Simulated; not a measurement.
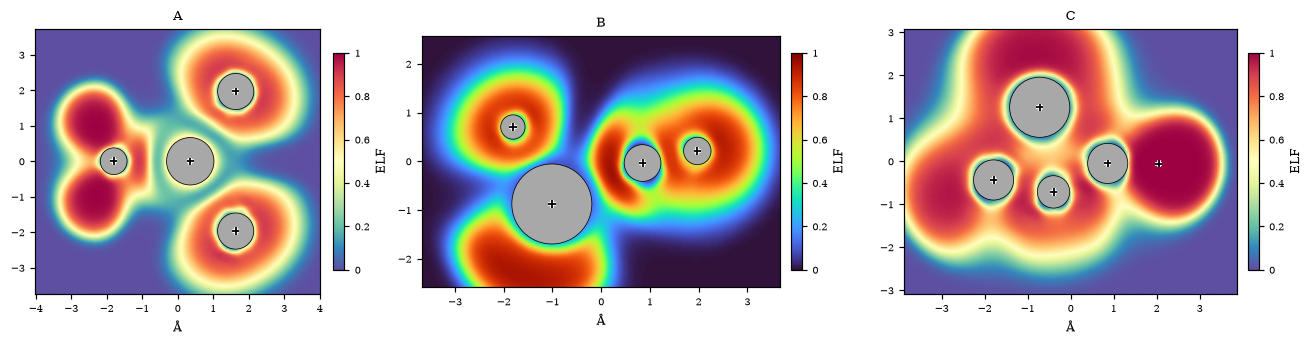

The ELF of 3 systems, each on a plane through atoms (crosses mark nuclei in the plane; grey discs cover the cores).

Computed with an electronic-structure code, isolated molecule in a Gaussian basis; Kohn-Sham density functional theory, functional PBE0.

System 1: CHB2Si (doublet), the molecular plane. Geometry: PBE0-D3(BJ)/pcseg-1.

| atom | x (Å) | y (Å) | z (Å) |
| --- | --- | --- | --- |
| C | -1.2577 | 1.4721 | 0.7050 |
| B | -0.6473 | 2.1698 | 1.7829 |
| B | -1.6099 | 0.1546 | 0.2982 |
| Si | -0.7014 | 0.1993 | 2.1352 |
| H | -2.0792 | -0.6102 | -0.4772 |

System 2: CFGeO (SMILES O=[C]=[Ge][F]) (doublet), the molecular plane. Geometry: r2SCAN-D4/def2-SVP.

```yaml
atoms:
  - { symbol: C, position_ang: [1.0734, -0.5502, 2.1236] }
  - { symbol: F, position_ang: [0.7398, 1.3622, 0.1588] }
  - { symbol: Ge, position_ang: [1.6988, -0.1242, 0.2262] }
  - { symbol: O, position_ang: [0.8599, -0.9815, 3.1688] }
```

System 3: CH2Cl3In (SMILES Cl[CH2][In]([Cl])[Cl]), the plane of atoms Cl3, In5 and Cl4. Geometry: r2SCAN-D4/def2-SVP; core potentials replace the inner electrons of In.

```xyz
7

C    -2.8547   -0.3128   -0.9194
Cl   -1.9949   -0.1690    0.6557
Cl    0.1915   -1.0081   -3.3569
Cl   -1.1796    2.6527   -2.9453
In   -1.4151    0.3900   -2.3742
H    -3.7524    0.3180   -0.8903
H    -3.1228   -1.3649   -1.0803
```

Match each panel to its system.

Panel A is system 3, CH2Cl3In: the plane holds C, Cl and In. C–In (2.16 Å): the ELF peaks at about 0.90 in the valence shell of C, 0.7 Å from its nucleus, and drops to about 0.20 between the two atoms. Panel B is system 2, CFGeO: the plane holds C, F, Ge and O. C–O (1.15 Å): the ELF peaks at about 0.85 between the atoms; a multiple bond. Panel C is system 1, CHB2Si: the plane holds C, B, Si and H. C–B (1.42 Å): the ELF peaks at about 0.90 between the atoms (localised, covalent bonding).

Cost: 3 timed runs behind this (inputs of 4 to 7 atoms) needed 5.4 to 7.2 s of wall time each, on 1 to 2 threads of Intel Xeon 6975P-C (Granite Rapids). Launch command of the longest: `dft run input.yaml --threads 2 --pin off --max-ram 4350MiB --events-out events.jsonl --progress --plain --runs-dir runs`. The hosts were shared with other jobs. The program was a development build.
